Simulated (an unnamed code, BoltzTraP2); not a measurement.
# ZrC (invented, zincblende type): band edges, effective masses and transport

Wanted: the gap, valleys, effective masses and constant-relaxation-time transport of ZrC (invented, zincblende type).

Main program and level: unnamed code; DFT PBE, scalar-relativistic, plane waves, PAW.

**1. The structure**

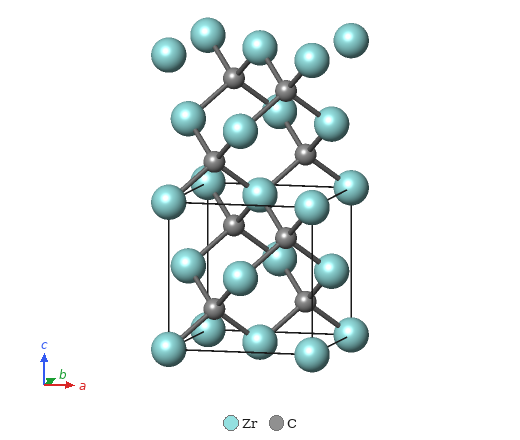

The cell as given, slightly off an axis (zirconium light teal, carbon grey). 1×1×2 cells are drawn. This picture shows the conventional cell, with its axes. Bonds to atoms that aren't drawn are left out. Some periodic images of atoms are drawn too.

Structure file:

```cif
data_structure
_symmetry_space_group_name_H-M 'F-43m'
_symmetry_Int_Tables_number 216
_cell_length_a 5.6811
_cell_length_b 5.6811
_cell_length_c 5.6811
_cell_angle_alpha 90.000
_cell_angle_beta 90.000
_cell_angle_gamma 90.000
_cell_volume 183.36
loop_
_atom_site_label
_atom_site_type_symbol
_atom_site_symmetry_multiplicity
_atom_site_Wyckoff_symbol
_atom_site_fract_x
_atom_site_fract_y
_atom_site_fract_z
_atom_site_occupancy
Zr1 Zr 4 a 0.00000 0.00000 0.00000 1
C1 C 4 c 0.25000 0.25000 0.25000 1
```

**2. A first look on a coarse mesh**

A cheap first run: it tells metal from semiconductor and sets the mesh and the occupations of what follows.

Contents of input.yaml:

```yaml
crystal:
  lattice:
    - [0.0, 2.84056, 2.84056]
    - [2.84056, 0.0, 2.84056]
    - [2.84056, 2.84056, 0.0]
  atoms:
    - { symbol: Zr, position: [0.0, 0.0, 0.0] }
    - { symbol: C, position: [0.75, 0.75, 0.75] }
kpoints:
  mp_grid: { grid: [6, 6, 6] }
hamiltonian:
  xc: pbe
scf:
  occupations: { method: gaussian, width: 0.1 }
output:
  forces: true
  stress: true
  eigenvalues: true
```

On the command line:

```
> dft run input.yaml --threads 2 --pin off --max-ram 5120MiB --backend cpu --events-out ev --progress --plain --runs-dir out
```

Numbers of over 12 decimals in the logs are rounded to 6 here.

Log:

```text
Engine: dft, aarch64-unknown-linux-gnu
Pseudopotentials: kind: paw
Pseudopotential: Zr, paw, valence charge 12, recommended cutoff 420 eV (normal), Zr.paw
Pseudopotential: C, paw, valence charge 4, recommended cutoff 420 eV (normal), C.paw
Functional definition: PBE
  parameter kappa = 0.804
  parameter beta = 0.066725
  exchange = pbe_x(kappa = kappa, mu = beta*pi^2/3)
  correlation = pbe_c(beta = beta)
Crystal: 2 atoms, lattice volume = 45.840 Å³
Basis set: ecut = 420 eV, 893 PW (Γ), exchange–correlation on 54×54×54 points (8 copies of the dense FFT grid, shifted against one another)
Bands: 12, of which v1, the nominal top of the filled ones, is band 8 counted from 1 (7 counted from 0)
Symmetry: 24 space group operations
Space group: F-43m (ITA 216), of the structure as read, at distance tolerance 3.6e-5 Å
k-points: 16 of 216 (time reversal used)
Non-local potential: Zr, projectors of the file, l = 0: 3, l = 1: 2, l = 2: 2, l = 3: 2
Non-local potential: C, projectors of the file, l = 0: 2, l = 1: 2, l = 2: 1
PAW form: soft (Blöchl's): semilocal exchange-correlation on the pseudo side does not see the compensation charge
PAW one-centre angular grid: Zr, 590 points (default); XC on 64 Gauss nodes
PAW one-centre angular grid: C, 110 points (default); XC on 64 Gauss nodes
Initial density: superposition of atomic densities (neutral atoms: chi_scale 0, normalization atom), corrected by the library's trained network
Initial wavefunctions: pseudopotential atomic-orbital guess
Functional: x = pbe(κ = 0.804, μ = 0.219515), c = pbe(β = 0.066725)
SCF iter   1: F=—  HF=-4433.924125 eV  |F-HF|=—  |Δ(HF+E_count)|=         —  Δρ=5.08e-3  dr2=2.10e-2  ethr=1.77e-3  ⟨swp⟩=4.8  Hψ=964  notcnv=0
preconditioner: auto → none  [insulator: Δε(μ)=0.653 eV  Ē_g=5.931 eV  σ=0.100 eV  W_gap=1.00  n_scr=14 (ndim 8)  ℏωp=15.5 eV  f_vac=0.000  D(μ)=0.00/eV (n_scr^D=0)  ε∞_Penn≈7.8]
SCF iter   2: F=—  HF=-4433.920347 eV  |F-HF|=—  |Δ(HF+E_count)|=   3.78e-3  Δρ=1.38e-3  dr2=8.47e-4  ethr=1.31e-4  ⟨swp⟩=1.2  Hψ=332  notcnv=0
SCF iter   3: F=—  HF=-4433.920648 eV  |F-HF|=—  |Δ(HF+E_count)|=   3.01e-4  Δρ=4.74e-4  dr2=5.80e-5  ethr=5.29e-6  ⟨swp⟩=2.1  Hψ=232  notcnv=0
SCF iter   4: F=—  HF=-4433.920727 eV  |F-HF|=—  |Δ(HF+E_count)|=   7.91e-5  Δρ=4.69e-5  dr2=7.81e-7  ethr=3.62e-7  ⟨swp⟩=2.0  Hψ=255  notcnv=0
iter 5 did not close the SCF: its close was put off for the readings that it lacked (scf_convergence_deferred on its scf_iter line)
SCF iter   5: F=-4433.920728 eV  HF=-4433.920728 eV  |F-HF|=4.12e-9  |Δ(HF+E_count)|=   1.47e-6  Δρ=7.71e-6  dr2=3.63e-8  ethr=4.88e-9  ⟨swp⟩=2.0  Hψ=320  notcnv=0
SCF iter   6: F=-4433.920728 eV  HF=-4433.920728 eV  |F-HF|=1.96e-10  |Δ(HF+E_count)|=   1.61e-8  Δρ=1.37e-6  dr2=3.60e-10  ethr=2.27e-10  ⟨swp⟩=2.0  Hψ=578  notcnv=0
SCF 1 converged in 6 iterations: F = -4433.920728 eV  dr2 = 3.60e-10
  greatest PAW one-centre occupation: 0.996 electrons in one spin orbital (limit 2), on the Zr atom at site 0 (counted from 0), in its partial waves of l = 0
SCF converged after 6 iterations
Free energy (F): -4433.920728 eV
Harris-Foulkes:  -4433.920728 eV  (|F-HF|=1.96e-10)
Internal energy: -4433.920727 eV  (E = F + TS)
E sigma→0 (E₀):  -4433.920728 eV
Entropy (-TS):   -0.000001 eV (-0.001 meV/atom)
Fermi energy:    7.002773 eV
--- Per-component energies (eV) ---
  E_band       = -176.288145
  E_kinetic    = 405.079568
  E_local      = -963.319636  (includes V_loc(G=0)·N_el)
  E_nonlocal   = 104.868290
  E_hartree    = 302.633274
  E_xc         = -204.573219
  E_vxc        = -243.495107  (∫ρ·V_xc dr)
  E_paw        = -3051.361665  (= ΣΔE_a)
  E_vpaw       = -84.688044  (= ΣTr[D̂ρ^β])
  E_aug_tail   = 0.000029  (compensation charges beyond the density's cutoff)
  E_ewald      = -1027.247369
  E_smearing   = -0.000001  (= −TS)
  E_closure    = -0.000000  (closes the sum)
  Σ components = -4433.920728   (vs F -4433.920728, Δ=0.00e0)
--- Forces (eV/Å), atoms counted from 1 ---
  atom   1  Zr    -0.00000000     0.00000000    -0.00000000
  atom   2  C      0.00000000    -0.00000000    -0.00000000
  max |Σ_I F_I| component: 1.11e-16 eV/Å
--- Stress (GPa, compression-positive) ---
      -25.512825      -0.000000      -0.000000
        0.000000     -25.512825       0.000000
       -0.000000       0.000000     -25.512825
  P = ⅓ Tr σ = -25.5128 GPa (-255.128 kbar)
--- Band table (eV; the first three rows and the last of 16) ---
  k-point 0: bands = [... 4 lower, -2.1058, 5.2798, 5.2798, 5.2798, 8.9749, 8.9749, 9.0318, 13.0030]
  k-point 1: bands = [... 4 lower, -1.9087, 4.9201, 5.4133, 5.4133, 8.8675, 8.8675, 9.9408, 12.3938]
  k-point 2: bands = [... 4 lower, -1.5188, 4.6899, 5.6252, 5.6252, 9.0005, 9.0005, 10.1938, 12.1734]
  k-point 15: bands = [... 4 lower, -1.0876, 4.6944, 6.0476, 6.7085, 7.2960, 9.0261, 9.8204, 10.5238]
```

It took 0.52 s on 2 threads of Arm Neoverse V2, shared host; peak memory 0.28 GiB; 0.91 s of CPU time.

Numbers from this step:

```
free energy                         : -4433.9207 eV
pressure                            : -25.51 GPa
energy per atom                     : -2216.9604 eV
volume per atom                     : 22.92 Å³
VBM k                               : 0.1667, -0.5, -0.3333
CBM k                               : 0.1667, -0.5, -0.3333
gap on the ground-state mesh        : 0.5875 eV
direct gap on the ground-state mesh : 0.5875 eV
```

The cell starts stretched (-25.5 GPa), and the mesh shows a gap of 0.59 eV.

**3. Rough relaxation**

The start is far from rest, so a rough relaxation on the coarse mesh comes first.

input.yaml: that of step 2 with these lines changed.

```diff
@@ -18 +18,6 @@
   eigenvalues: true
+relax:
+  adjacent_minimum: "off"
+  f_tol: 0.05
+  max_steps: 80
+  cell: { stress_tol: 0.5 }
```

Log:

```text
[...]
Crystal: 2 atoms, lattice volume = 45.840 Å³
Basis set: ecut = 420 eV, 893 PW (Γ), exchange–correlation on 54×54×54 points (8 copies of the dense FFT grid, shifted against one another)
Bands: 12, of which v1, the nominal top of the filled ones, is band 8 counted from 1 (7 counted from 0)
Symmetry: 24 space group operations
[...]
k-points: 16 of 216 (time reversal used)
[...]
SCF iter   1: F=—  HF=-4433.924125 eV  |F-HF|=—  |Δ(HF+E_count)|=         —  Δρ=5.08e-3  dr2=2.10e-2  ethr=1.77e-3  ⟨swp⟩=4.8  Hψ=964  notcnv=0
[...]
SCF iter   6: F=-4433.920728 eV  HF=-4433.920728 eV  |F-HF|=1.96e-10  |Δ(HF+E_count)|=   1.61e-8  Δρ=1.37e-6  dr2=3.60e-10  ethr=2.27e-10  ⟨swp⟩=2.0  Hψ=578  notcnv=0
SCF 1 converged in 6 iterations: F = -4433.920728 eV  dr2 = 3.60e-10
[...]
relax step   1: F+E_penalty+E_count = -4433.92072847 eV  Δ(F+E_penalty+E_count) = +0.000e0 eV  max|allowed force component| = 2.868e-16 eV/Å  Δτ_max = 0.0000 Å  P = -25.513 GPa  Ω = 45.840 Å³  (6 SCF iters, dr2 threshold 1.00e-7 eV, accepted)
Crystal: 2 atoms, lattice volume = 39.457 Å³
Basis set: ecut = 420 eV, 749 PW (Γ), exchange–correlation on 54×54×54 points (8 copies of the dense FFT grid, shifted against one another)
[...]
iter 1 solved again at ethr=1.78e-3 eV; its pass at ethr=3.10e-3 eV (dr2=2.84e-1 eV) is discarded
[...]
SCF iter   6: F=-4434.829420 eV  HF=-4434.829420 eV  |F-HF|=9.38e-10  |Δ(HF+E_count)|=   2.07e-8  Δρ=1.62e-6  dr2=1.22e-9  ethr=1.06e-10  ⟨swp⟩=2.5  Hψ=616  notcnv=0
SCF 2 converged in 6 iterations: F = -4434.829420 eV  dr2 = 1.22e-9
relax step   2: F+E_penalty+E_count = -4434.82941988 eV  Δ(F+E_penalty+E_count) = -9.087e-1 eV  max|allowed force component| = 3.932e-16 eV/Å  Δτ_max = 0.0000 Å  P = -18.662 GPa  Ω = 39.457 Å³  energy of the carried Pulay correction = +4.960e-3 eV  (6 SCF iters, dr2 threshold 2.00e-7 eV, accepted)
Crystal: 2 atoms, lattice volume = 33.696 Å³
Basis set: ecut = 420 eV, 645 PW (Γ), exchange–correlation on 54×54×54 points (8 copies of the dense FFT grid, shifted against one another)
[...]
SCF iter   6: F=-4435.264680 eV  HF=-4435.264680 eV  |F-HF|=4.30e-10  |Δ(HF+E_count)|=   1.79e-8  Δρ=3.19e-6  dr2=1.74e-9  ethr=3.49e-10  ⟨swp⟩=2.6  Hψ=691  notcnv=0
SCF 3 converged in 6 iterations: F = -4435.264680 eV  dr2 = 1.74e-9
relax step   3: F+E_penalty+E_count = -4435.26468030 eV  Δ(F+E_penalty+E_count) = -4.353e-1 eV  max|allowed force component| = 1.527e-16 eV/Å  Δτ_max = 0.0000 Å  P = -3.129 GPa  Ω = 33.696 Å³  energy of the carried Pulay correction = +1.012e-2 eV  (6 SCF iters, dr2 threshold 2.00e-7 eV, accepted)
[...]
relax step   4: F+E_penalty+E_count = -4435.27241468 eV  Δ(F+E_penalty+E_count) = -7.734e-3 eV  max|allowed force component| = 1.156e-16 eV/Å  Δτ_max = 0.0000 Å  P = +0.957 GPa  Ω = 32.735 Å³  energy of the carried Pulay correction = +1.106e-2 eV  (6 SCF iters, dr2 threshold 2.00e-7 eV, accepted)
[...]
relax step   5: F+E_penalty+E_count = -4435.27284159 eV  Δ(F+E_penalty+E_count) = -4.269e-4 eV  max|allowed force component| = 6.014e-17 eV/Å  Δτ_max = 0.0000 Å  P = +0.009 GPa  Ω = 32.947 Å³  energy of the carried Pulay correction = +1.085e-2 eV  (6 SCF iters, dr2 threshold 2.00e-7 eV, accepted)
Basis set: ecut = 420 eV, 645 PW (Γ), exchange–correlation on 50×50×50 points (8 copies of the dense FFT grid, shifted against one another)
[...]
SCF iter   6: F=-4435.269860 eV  HF=-4435.269860 eV  |F-HF|=9.09e-13  |Δ(HF+E_count)|=  1.27e-11  Δρ=3.49e-8  dr2=1.66e-13  ethr=1.00e-12  ⟨swp⟩=1.9  Hψ=536  notcnv=0
SCF 6 converged in 6 iterations: F = -4435.269860 eV  dr2 = 1.66e-13
relax step   6: F+E_penalty+E_count = -4435.26985980 eV  Δ(F+E_penalty+E_count) = +2.982e-3 eV  max|allowed force component| = 1.295e-16 eV/Å  Δτ_max = 0.0000 Å  P = -0.138 GPa  Ω = 32.947 Å³  stress off target by 1.38e-1 GPa  SCF on the basis re-selected at this cell (its energy is not comparable with the rows above)  (6 SCF iters)
basis re-selected at this cell: Δ(F+E_penalty+E_count) = +2.982e-3 eV, ΔP = -0.146 GPa vs the last step (what re-selecting the basis moved, of the pressure what is left beyond the Pulay correction that the steps carried, after the strain that the cell walked since its last selection, with what the two solves' SCF thresholds leave and, on support functions, any second-order correction that the steps lacked; it is no measure of the basis error at this ecutwfc). The dense FFT grid was sized anew with the basis: this SCF ran on 25×25×25 points, the steps before it on 27×27×27, so part of this shift can come from that change (see relax.cell in the input reference). [rest of the remark cut]
SCF converged after 6 iterations
Free energy (F): -4435.269860 eV
[...]
Internal energy: -4435.269857 eV  (E = F + TS)
E sigma→0 (E₀):  -4435.269858 eV
Entropy (-TS):   -0.000003 eV (-0.002 meV/atom)
Fermi energy:    10.975550 eV
[...]
--- Stress (GPa, compression-positive) ---
       -0.137524      -0.000000      -0.000000
       -0.000000      -0.137524       0.000000
       -0.000000       0.000000      -0.137524
  P = ⅓ Tr σ = -0.1375 GPa (-1.375 kbar)
--- Band table (eV; the first three rows and the last of 16) ---
  k-point 0: bands = [... 4 lower, 0.8547, 8.4244, 8.4244, 8.4244, 13.7819, 13.7819, 14.0576, 19.0979]
  k-point 1: bands = [... 4 lower, 1.2010, 8.0749, 8.6279, 8.6279, 13.5598, 13.5598, 15.0881, 18.5501]
  k-point 2: bands = [... 4 lower, 1.8325, 8.0246, 8.9369, 8.9369, 13.7736, 13.7736, 15.3430, 18.3175]
  k-point 15: bands = [... 4 lower, 2.5357, 7.7054, 9.8344, 10.6710, 11.2514, 13.9190, 15.2712, 16.3404]
--- Relaxed structure (5 steps of the walk, 5 accepted, 1 SCFs on fresh bases) ---
  F+E_penalty+E_count = -4435.26985980 eV   max|allowed force component| = 1.295e-16 eV/Å   (the final SCF, on the basis selected at the relaxed cell)
  cell:  # Å, volume = 32.9467 Å³
    - [0, 2.544449, 2.544449]
    - [2.544449, 0, 2.544449]
    - [2.544449, 2.544449, 0]
  atoms:
    - { symbol: Zr, position: [0, 0, 0] }
    - { symbol: C, position: [0.75, 0.75, 0.75] }
```

Elapsed: 3.4 s, on 2 threads; peak memory 0.29 GiB; 6.2 s of CPU time.

The steps of the relaxation:

| step | energy less that of the first step (eV) | largest force component (eV/Å) | pressure (GPa) | volume (Å³) |
| --- | --- | --- | --- | --- |
| 1 | 0.0000 | 0.0000 | -25.51 | 45.84 |
| 2 | -0.9087 | 0.0000 | -18.66 | 39.46 |
| 3 | -1.3440 | 0.0000 | -3.13 | 33.70 |
| 4 | -1.3517 | 0.0000 | 0.96 | 32.73 |
| 5 | -1.3521 | 0.0000 | 0.01 | 32.95 |
| 6* | -1.3491 | 0.0000 | -0.14 | 32.95 |

Relaxation steps marked * repeat the geometry before them on a plane-wave basis chosen anew for their cell, so energy and pressure can jump there.

The run keeps the 24 symmetry operations that it works with, so distortions that break them were not tested.

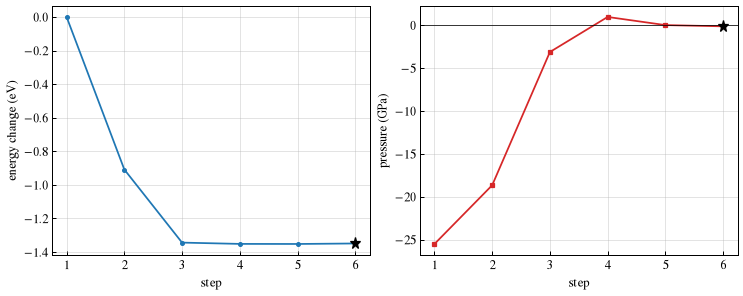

Energy and pressure along the relaxation. Stars mark steps on a basis chosen anew.

| conventional cell, symmetrised | before | after | change |
| --- | --- | --- | --- |
| a (Å) | 5.681 | 5.089 | -10.4 % |
| b (Å) | 5.681 | 5.089 | -10.4 % |
| c (Å) | 5.681 | 5.089 | -10.4 % |
| volume (Å³/atom) | 22.92 | 16.47 | -28.1 % |

The relaxed structure:

```xyz
2
Lattice="0.0000 2.5444 2.5444 2.5444 0.0000 2.5444 2.5444 2.5444 0.0000" Properties=species:S:1:pos:R:3 pbc="T T T"
Zr    0.0000    0.0000    0.0000
C     3.8167    3.8167    3.8167
```

This step gave:

```
free energy                         : -4435.2699 eV
pressure                            : -0.1375 GPa
energy per atom                     : -2217.6349 eV
volume per atom                     : 16.47 Å³
VBM k                               : 0, -0.5, -0.5
gap on the ground-state mesh        : 0.5429 eV
direct gap on the ground-state mesh : 0.5803 eV
```

The relaxation ends with a pressure of -0.14 GPa.

[end of part 1 of 3]

[Launcher and loader lines and one remark on files are left out of these logs.]

[Logs are printed without paths, hosts, clocks, repeated set-up lines and the standing remarks that a program may print on its own settings, such as how far it seeks lower states.]

[Hosts, paths, dates, database ids (printed as entryN), source tags and the programs' standing remarks are cut or masked in the printed files.]
